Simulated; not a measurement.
## Single-point calculation, with input and output: LaSi$_{2}$

LaSi$_{2}$ (I4₁/amd, 6 atoms in the cell), computed with DFT, PBE, plane waves, PAW, no spin polarisation.

The structure was built on a prototype by a generator; it need not be a known phase.

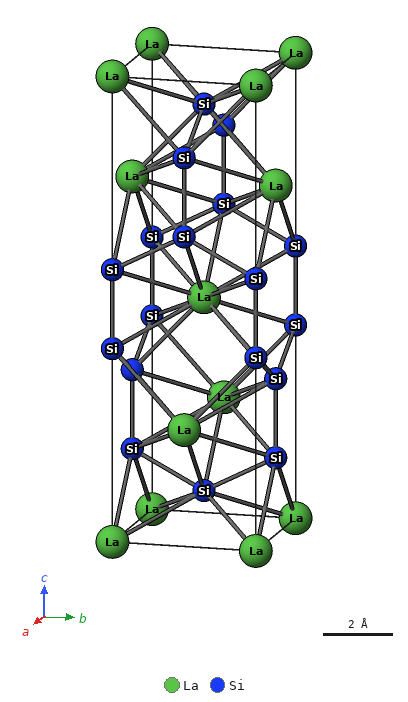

Fig. 1: The structure as given in the input (ball-and-stick view of the cell 2 times as large as that of the calculation, set on its symmetry axes, seen slightly off an axis).

### Key numbers

| quantity | value |
| --- | --- |
| outcome | converged |
| space group (tolerance 0.01 Å) | I4₁/amd (141) |
| electrons treated | 38 |
| free energy | −15047.4480 eV |
| Fermi energy | 10.871 eV |
| gap on the k-point mesh | none (metallic) |
| pressure | 0.03 GPa |
| largest force (length of the vector) | 0.003 eV/Å |
| hardware | 4 threads of Intel Xeon (Granite Rapids), 16 GiB of memory available, shared host |
| wall time | 4.8 s (CPU time 18 s) |
| peak memory | 0.77 GiB |

### Notes

Settings chosen away from the usual ones: scf.occupations.width set to 0.2 (from 0.1). These settings are looser than, or depart from, a standard set-up, so the numbers are not reference values for this system.

### The input
```yaml
crystal:
  lattice:
    - [-2.1656123469, 2.1656123469, 6.9553544343]
    - [2.1656123469, -2.1656123469, 6.9553544343]
    - [2.1656123469, 2.1656123469, -6.9553544343]
  atoms:
    - { symbol: La, position: [0.0, 0.0, 0.0] }
    - { symbol: La, position: [0.75, 0.25, 0.5] }
    - { symbol: Si, position: [0.4151962379, 0.4151962379, 0.0] }
    - { symbol: Si, position: [0.1651962379, 0.6651962379, 0.5] }
    - { symbol: Si, position: [0.3348037621, 0.8348037621, 0.5] }
    - { symbol: Si, position: [0.5848037621, 0.5848037621, 0.0] }
basis:
  ecutwfc: 420
kpoints:
  mp_grid: { grid: [12, 12, 12] }
hamiltonian:
  xc: pbe
scf:
  occupations: { method: gaussian, width: 0.2 }
output:
  forces: true
  eigenvalues: true
  stress: true
```

Launched with:
```bash
dft run input.yaml --threads 4 --pin off --max-ram 10240MiB --backend cpu --events-out ev --progress --plain --runs-dir out
```

### Log
```
basis.fft_grid_basis auto: the FFT boxes are laid along the combinations [[1, 0, 1], [0, 1, 1], [0, 0, 1]] of the cell's own vectors, 4.331, 4.331 and 7.600 Å long. The dense box has 30×30×54 points. Along the cell's own vectors, as sized, it would have 54×54×54, 3.24 times as many. Of the 16 symmetry operations that the crystal satisfies within crystal.symmetry.tolerance (time reversal apart; of a slab, those that keep its plane) the dense box along the cell's own vectors carries 16, and the one as laid loses 12 of those. basis.fft_grid_basis: typed keeps the cell's own vectors: state it where this run's energies or levels are differenced outside the engine with another run's, or held beside a run that keeps those vectors.
Engine: dft, x86_64-unknown-linux-gnu
Pseudopotentials: kind: paw
Pseudopotential: La, paw, valence charge 11, recommended cutoff 420 eV (normal), La.paw
Pseudopotential: Si, paw, valence charge 4, recommended cutoff 420 eV (normal), Si.paw
Functional definition: PBE
  parameter kappa = 0.804
  parameter beta = 0.06672455060314922
  exchange = pbe_x(kappa = kappa, mu = beta*pi^2/3)
  correlation = pbe_c(beta = beta)
Crystal: 6 atoms, lattice volume = 130.479 Å³
Basis set: ecut = 420 eV, 2535 PW (Γ), FFT grids on a1+a3, a2+a3, a3, exchange–correlation on 60×60×108 points (8 copies of the dense FFT grid, shifted against one another)
Bands: 25, of which v1, the nominal top of the filled ones, is band 19 counted from 1 (18 counted from 0)
Symmetry: 16 space group operations
Space group: I41/amd (ITA 141), of the structure as read, at distance tolerance 5.1e-5 Å
k-points: 163 of 1728
Non-local potential: La, projectors of the file, l = 0: 3, l = 1: 2, l = 2: 2, l = 3: 3
Non-local potential: Si, projectors of the file, l = 0: 2, l = 1: 2, l = 2: 2
PAW form: soft (Blöchl's): semilocal exchange-correlation on the pseudo side does not see the compensation charge
PAW one-centre angular grid: La, 590 points (default); XC on 64 Gauss nodes
PAW one-centre angular grid: Si, 110 points (default); XC on 64 Gauss nodes
Initial density: superposition of atomic densities (neutral atoms: chi_scale 0, normalization atom), corrected by the library's trained network
Initial wavefunctions: pseudopotential atomic-orbital guess
Functional: x = pbe(κ = 0.804, μ = 0.2195149727645171), c = pbe(β = 0.06672455060314922)
SCF iter   1: F=—  HF=-15047.449241 eV  |F-HF|=—  |Δ(HF+E_count)|=         —  Δρ=1.76e-3  dr2=3.14e-3  ethr=1.77e-3  ⟨swp⟩=6.4  Hψ=21477  notcnv=0
preconditioner: auto → Kerker (q_TF=auto, 2.221 Å⁻¹)  [metal: Δε(μ)=0.015 eV  Ē_g=9.963 eV  σ=0.200 eV  W_gap=0.04  n_scr=24 (ndim 8)  ℏωp=19.0 eV  f_vac=0.000  D(μ)=3.10/eV (n_scr^D=24)]
SCF iter   2: F=—  HF=-15047.447742 eV  |F-HF|=—  |Δ(HF+E_count)|=   1.50e-3  Δρ=1.01e-3  dr2=8.07e-4  ethr=8.27e-6  ⟨swp⟩=2.1  Hψ=8390  notcnv=0
SCF iter   3: F=—  HF=-15047.448043 eV  |F-HF|=—  |Δ(HF+E_count)|=   3.00e-4  Δρ=2.35e-4  dr2=8.59e-5  ethr=2.12e-6  ⟨swp⟩=2.3  Hψ=7191  notcnv=0
SCF iter   4: F=—  HF=-15047.448038 eV  |F-HF|=—  |Δ(HF+E_count)|=   5.21e-6  Δρ=7.92e-5  dr2=9.56e-6  ethr=2.26e-7  ⟨swp⟩=2.7  Hψ=6039  notcnv=0
SCF iter   5: F=—  HF=-15047.448038 eV  |F-HF|=—  |Δ(HF+E_count)|=   1.11e-7  Δρ=1.30e-5  dr2=1.98e-7  ethr=2.51e-8  ⟨swp⟩=3.0  Hψ=7542  notcnv=0
SCF iter   6: F=-15047.448038 eV  HF=-15047.448038 eV  |F-HF|=9.68e-10  |Δ(HF+E_count)|=   6.97e-8  Δρ=2.18e-6  dr2=6.11e-9  ethr=2.63e-10  ⟨swp⟩=10.2  Hψ=19874  notcnv=0
SCF 1 converged in 6 iterations: F = -15047.448038 eV  dr2 = 6.11e-9
  greatest PAW one-centre occupation: 0.971 electrons in one spin orbital (limit 2), on the La atom at site 1 (counted from 0), in its partial waves of l = 0
SCF converged after 6 iterations
Free energy (F): -15047.448038 eV
Harris-Foulkes:  -15047.448038 eV  (|F-HF|=9.68e-10)
Internal energy: -15047.386155 eV  (E = F + TS)
E sigma→0 (E₀):  -15047.417096 eV
Entropy (-TS):   -0.061883 eV (-10.314 meV/atom)
Fermi energy:    10.871140 eV
--- Per-component energies (eV) ---
  E_band       = -11.884763
  E_kinetic    = 548.257709
  E_local      = -673.409138  (includes V_loc(G=0)·N_el)
  E_nonlocal   = 294.338153
  E_hartree    = 220.940753
  E_xc         = -502.089718
  E_vxc        = -485.825667  (∫ρ·V_xc dr)
  E_paw        = -12884.012878  (= ΣΔE_a)
  E_vpaw       = -137.128040  (= ΣTr[D̂ρ^β])
  E_aug_tail   = 0.000024  (compensation charges beyond the density's cutoff)
  E_ewald      = -2051.411060
  E_smearing   = -0.061883  (= −TS)
  E_closure    = 0.000000  (closes the sum)
  Σ components = -15047.448038   (vs F -15047.448038, Δ=0.00e0)
--- Forces (eV/Å), atoms counted from 1 ---
  atom   1  La     0.00000000    -0.00000000     0.00000000
  atom   2  La     0.00000000     0.00000000     0.00000000
  atom   3  Si     0.00000000    -0.00000000    -0.00304858
  atom   4  Si     0.00000000     0.00000000    -0.00304858
  atom   5  Si     0.00000000    -0.00000000     0.00304858
  atom   6  Si     0.00000000    -0.00000000     0.00304858
  max |Σ_I F_I| component: 1.30e-17 eV/Å
--- Stress (GPa, compression-positive) ---
        0.027123       0.000000      -0.000000
        0.000000       0.027123      -0.000000
        0.000000       0.000000       0.049065
  P = ⅓ Tr σ = 0.0344 GPa (0.344 kbar)
--- Band table (eV; the first three rows and the last of 163) ---
  k-point 0: bands = ["-21.6651", "-21.6131", "-5.8678", "-5.3791", "-5.3791", "-5.3584", "-5.3584", "-5.2098", "-0.3960", "2.2471", "2.7167", "7.3182", "7.3182", "8.1074", "8.2437", "8.5759", "8.5759", "9.8830", "10.1551", "10.9251", "11.5678", "12.0382", "12.0382", "12.1732", "12.1732"]
  k-point 1: bands = ["-21.6622", "-21.6121", "-5.8468", "-5.4062", "-5.3998", "-5.3993", "-5.3764", "-5.2057", "-0.2554", "2.2440", "2.7791", "6.8391", "6.8799", "8.1138", "8.3879", "8.6707", "8.7607", "10.2297", "10.2738", "10.8249", "11.3886", "11.4042", "11.9521", "12.2385", "12.2933"]
  k-point 2: bands = ["-21.6543", "-21.6097", "-5.7903", "-5.4936", "-5.4719", "-5.4506", "-5.4233", "-5.2043", "0.1043", "2.2620", "2.8333", "6.2215", "6.2705", "7.5517", "8.2406", "8.8555", "9.8521", "9.9970", "10.5471", "10.7011", "10.9987", "11.1008", "11.7589", "12.5444", "12.6664"]
  k-point 162: bands = ["-21.6392", "-21.6392", "-5.5633", "-5.5633", "-5.4414", "-5.4414", "-5.2941", "-5.2941", "0.4653", "0.4653", "5.2910", "5.2910", "7.3648", "7.3648", "8.4905", "8.4905", "8.5893", "8.5893", "11.1390", "11.1390", "11.8487", "11.8487", "12.5287", "12.5287", "12.7464"]
```
